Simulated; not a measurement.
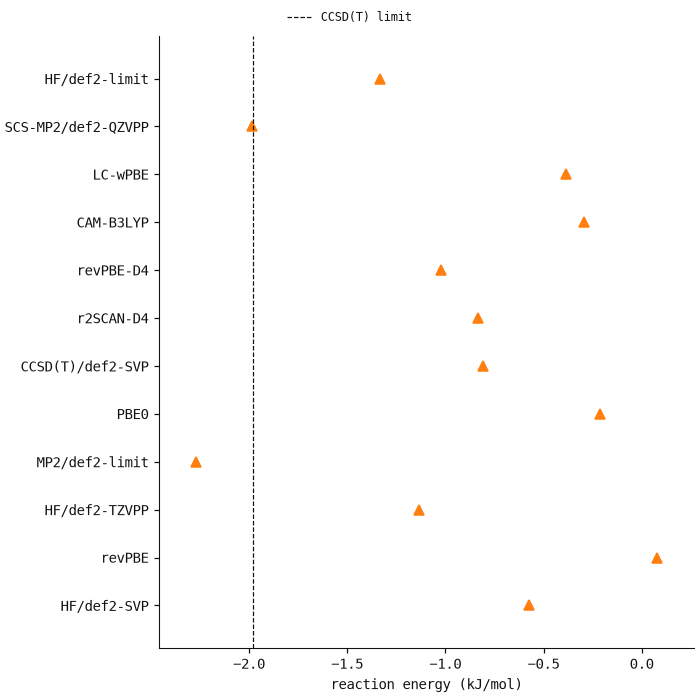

Electronic reaction energy of CH₄BClO (COBCl) + C₂H₆O (CCO) → C₂H₆BClO (CCOBCl) + CH₄O (CO) (SMILES in brackets) at several levels (functionals in def2-TZVPP unless a basis is named), isolated molecules at PBE0-D4 triple-zeta geometries, minima by their frequencies, no zero-point or thermal terms. The line is frozen-core CCSD(T) at the basis limit (MP2 extrapolated from triple and quadruple zeta, plus CCSD(T) less MP2 in a smaller set). No dispersion term is added to LC-wPBE, CAM-B3LYP, PBE0 and revPBE. The distance of SCS-MP2/def2-QZVPP, CCSD(T)/def2-SVP and HF/def2-SVP to the limit includes basis error.

Question: Which level comes closest to the line (CCSD(T) limit), and which misses most?

Answer: Closest SCS-MP2/def2-QZVPP (−2.0 kJ/mol), against −2.0 kJ/mol; farthest revPBE (0.1 kJ/mol).

Question: Give the values.

Answer:
| level | kJ/mol | less CCSD(T) limit |
| --- | --- | --- |
| HF/def2-limit | −1.3 | 0.6 |
| SCS-MP2/def2-QZVPP | −2.0 | 0.0 |
| LC-wPBE | −0.4 | 1.6 |
| CAM-B3LYP | −0.3 | 1.7 |
| revPBE-D4 | −1.0 | 1.0 |
| r2SCAN-D4 | −0.8 | 1.1 |
| CCSD(T)/def2-SVP | −0.8 | 1.2 |
| PBE0 | −0.2 | 1.8 |
| MP2/def2-limit | −2.3 | −0.3 |
| HF/def2-TZVPP | −1.1 | 0.8 |
| revPBE | 0.1 | 2.1 |
| HF/def2-SVP | −0.6 | 1.4 |
| CCSD(T) limit | −2.0 | 0.0 |

Note: one conformer of each flexible molecule.
